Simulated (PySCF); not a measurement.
**Excited-state calculation, with input and output: C₃H₉BO**

C₃H₉BO, SMILES CCB(C)O, computed with TDDFT CAM-B3LYP/def2-SVPD, vertical, gas phase, core orbitals frozen in the response (PySCF 2.14.0).

The geometry comes from this level: PBE0-D3(BJ)/def2-SVP. It belongs to a series of runs on one base structure; here: constitutional isomer.

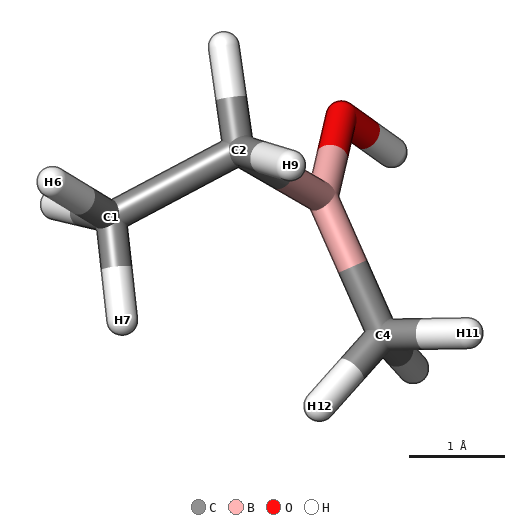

The structure as given in the input (stick view, seen at a tilt; atoms are numbered from 1 in the order of the input). Bond lengths as drawn: B–C 1.58 Å, B–O 1.36 Å, C–C 1.53 Å, C–H 1.10 to 1.11 Å and H–O 0.96 Å.

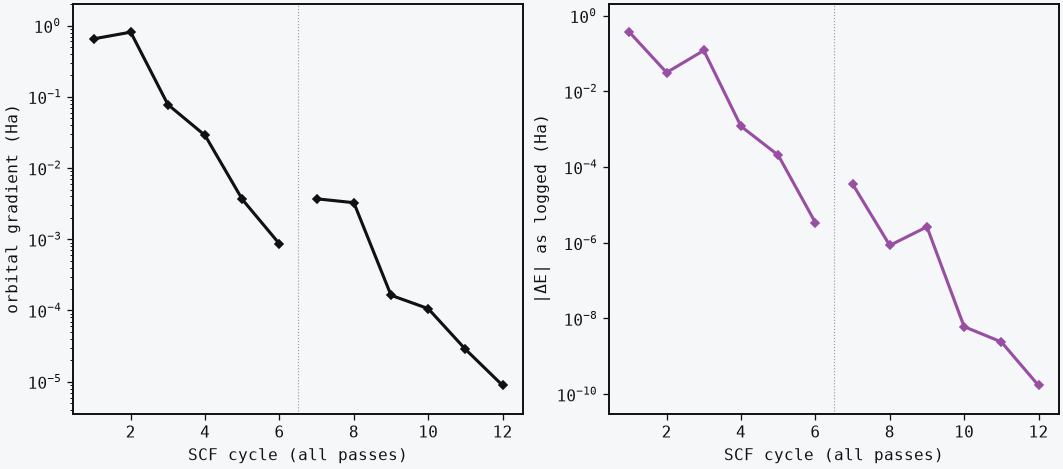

Convergence of the self-consistent field: orbital gradient and size of the energy change against the SCF cycle. The dotted line marks the change from a coarse to the final integration grid. The first 6 cycles use a coarse grid, the final grid takes over at cycle 7, and the field converges after 12 cycles in all.

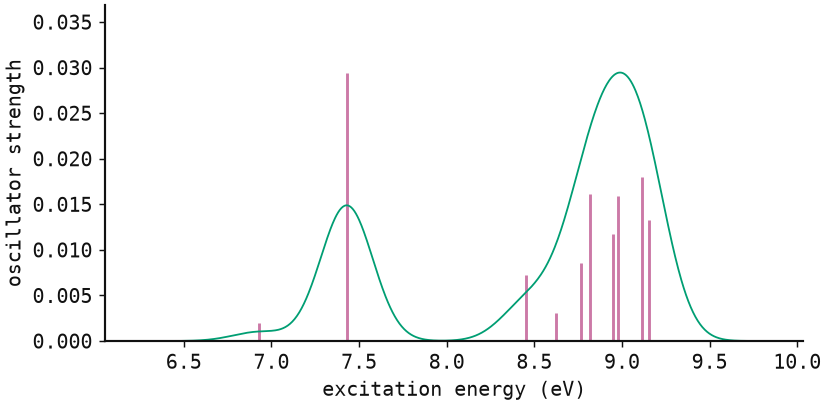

Computed excitations as sticks (degenerate states added up, dark ones marked on the axis), with a Gaussian envelope of 0.35 eV full width at half maximum, scaled to the tallest. Of the 10 states the lowest lies at 6.93 eV (f = 0.002); the strongest line is at 7.43 eV, or 167 nm (f = 0.029).

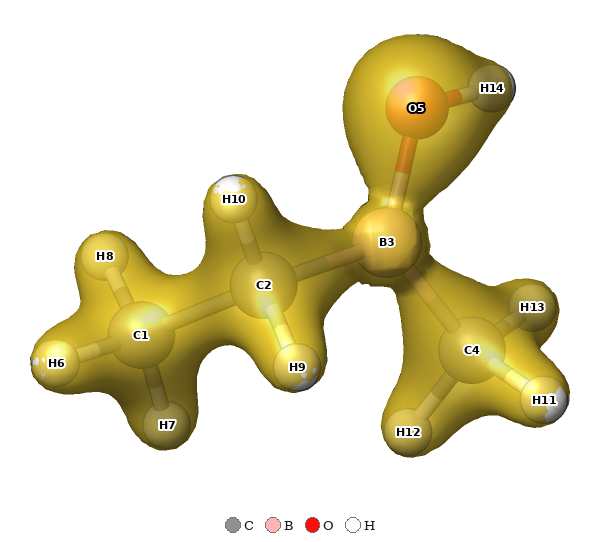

Isosurface of the electron density at 1 e/Å³ (yellow), seen at a tilt. At this value the surface is in one piece. On the grid the lowest density along these lines, outside the cores, is 1.5 e/Å³ (B–O, 1.36 Å), 1.6 e/Å³ (C–C, 1.53 Å), 1.3 e/Å³ (C–B, 1.58 Å) and 2.4 e/Å³ (O–H, 0.96 Å).

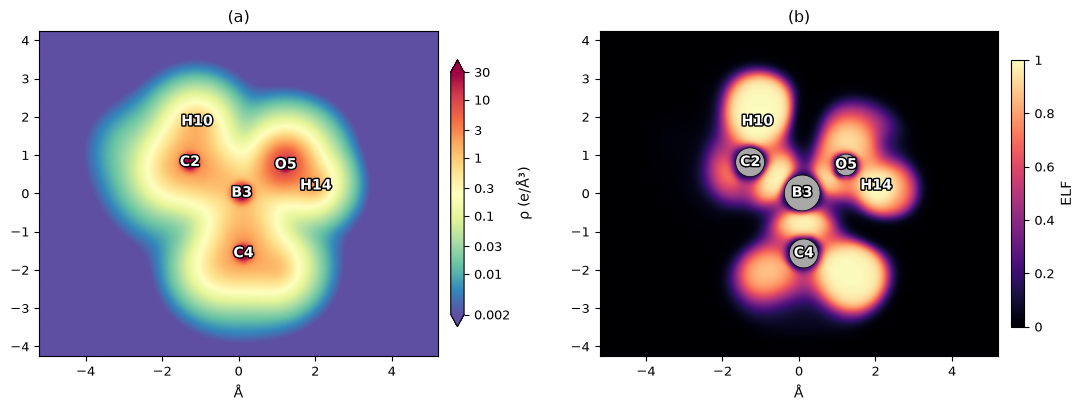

(a) electron density; (b) electron localisation function on the plane of atoms C2, B3 and C4. Grey discs, where drawn, cover atomic cores. The section cuts through C, B, O and H sites. C–B (1.58 Å): ρ is about 1.4 e/Å³ halfway; the ELF peaks at about 1 between the atoms (a covalent bond). O–H (0.96 Å): ρ at the midpoint is about 3.7 e/Å³, with its minimum of 2.4 e/Å³ about 0.8 Å from O; the ELF climbs to about 1 towards the hydrogen, as it does in any bond to H (a covalent bond by its length). C–H (1.10 Å): ρ is about 1.9 e/Å³ halfway; the ELF climbs to about 1 towards the hydrogen (a covalent bond by its length).

These pictures come from the run below.

Input:
```
{"job": {"kind": "uv", "xc": "CAM-B3LYP", "basis": "def2-SVPD", "ip": true, "dynamic": false}, "charge": 0, "multiplicity": 1}
C      1.809088     0.178240     0.110108
C      0.728437    -0.068408     1.167275
B     -0.664512    -0.452933     0.527513
C     -1.532873     0.594726    -0.277020
O     -1.092020    -1.732171     0.710232
H      2.780025     0.429157     0.566163
H      1.542276     1.009765    -0.561763
H      1.968689    -0.711241    -0.520629
H      0.604147     0.848170     1.772592
H      1.052292    -0.863929     1.858052
H     -2.055649     1.241892     0.451130
H     -0.911045     1.268903    -0.886585
H     -2.303030     0.150808    -0.928222
H     -1.934811    -1.907408     0.278885
```

The first line tells a small driver script what to run in PySCF; the rest is the geometry in Å.

Launched with:
```bash
OMP_NUM_THREADS=1 python <driver script> task.json out
```

The program's output:
```
coarse grid: 11016 points
cycle   1  E = -219.4794023627  dE =  3.682e-01  |g| = 6.518e-01  |ddm| = 4.723e+00
cycle   2  E = -219.4478602386  dE =  3.154e-02  |g| = 8.099e-01  |ddm| = 1.327e+00
cycle   3  E = -219.5687118944  dE = -1.209e-01  |g| = 7.795e-02  |ddm| = 6.621e-01
cycle   4  E = -219.5699094318  dE = -1.198e-03  |g| = 2.873e-02  |ddm| = 1.179e-01
cycle   5  E = -219.5701166239  dE = -2.072e-04  |g| = 3.633e-03  |ddm| = 3.780e-02
cycle   6  E = -219.5701200425  dE = -3.419e-06  |g| = 8.613e-04  |ddm| = 6.636e-03
final grid: 104392 points
cycle   7  E = -219.6162098662  dE = -3.579e-05  |g| = 3.701e-03  |ddm| = 6.831e-02
cycle   8  E = -219.6162107212  dE = -8.550e-07  |g| = 3.264e-03  |ddm| = 1.186e-02
cycle   9  E = -219.6162133631  dE = -2.642e-06  |g| = 1.635e-04  |ddm| = 4.017e-03
cycle  10  E = -219.6162133692  dE = -6.081e-09  |g| = 1.062e-04  |ddm| = 4.585e-04
cycle  11  E = -219.6162133716  dE = -2.405e-09  |g| = 2.856e-05  |ddm| = 1.453e-04
cycle  12  E = -219.6162133718  dE = -1.705e-10  |g| = 8.869e-06  |ddm| = 3.350e-05
converged SCF energy = -219.6162133718

Static polarisability (au): isotropic 56.180, principal 50.059 56.230 62.251

Singlet excitations
state   eV       nm        f      main configurations
  1   6.9291    178.9   0.00197   H->L+1 0.71, H->L+2 0.15
  2   7.4291    166.9   0.02946   H->L 0.90
  3   8.4499    146.7   0.00721   H->L+2 0.35, H-2->L 0.13, H->L+1 0.12
  4   8.6230    143.8   0.00304   H-1->L+1 0.53, H->L+2 0.17, H-1->L 0.12
  5   8.7682    141.4   0.00859   H-3->L 0.45, H-2->L 0.17, H-4->L 0.17
  6   8.8172    140.6   0.01618   H-2->L+1 0.41, H-1->L 0.30
  7   8.9478    138.6   0.01179   H->L+3 0.32, H->L+2 0.17, H-2->L+1 0.08
  8   8.9774    138.1   0.01594   H->L+4 0.36, H->L+3 0.28, H-1->L 0.12
  9   9.1133    136.0   0.01803   H->L+4 0.40, H->L+3 0.17, H-1->L 0.11
 10   9.1563    135.4   0.01330   H-2->L 0.34, H-3->L 0.15, H-2->L+1 0.09

Triplet excitations (Tamm-Dancoff, eV): 6.4466 7.2747 7.9992 8.0759
Vertical ionisation energy (delta-SCF) = 10.4119 eV
```

Key numbers:

| quantity | value |
| --- | --- |
| outcome | converged |
| total energy | −219.616213 hartree |
| HOMO | −9.54 eV |
| LUMO | 0.71 eV |
| dipole moment | 1.43 D |
| mean polarisability | 56.18 a.u. |
| vertical ionisation energy | 10.41 eV |
| lowest singlet excitation | 6.93 eV |
| hardware | 1 CPU thread, shared host |
| wall time | 61 s |
| peak memory | 0.92 GiB |

Hardware: one thread of Arm Neoverse V2. The machine was shared with other jobs.
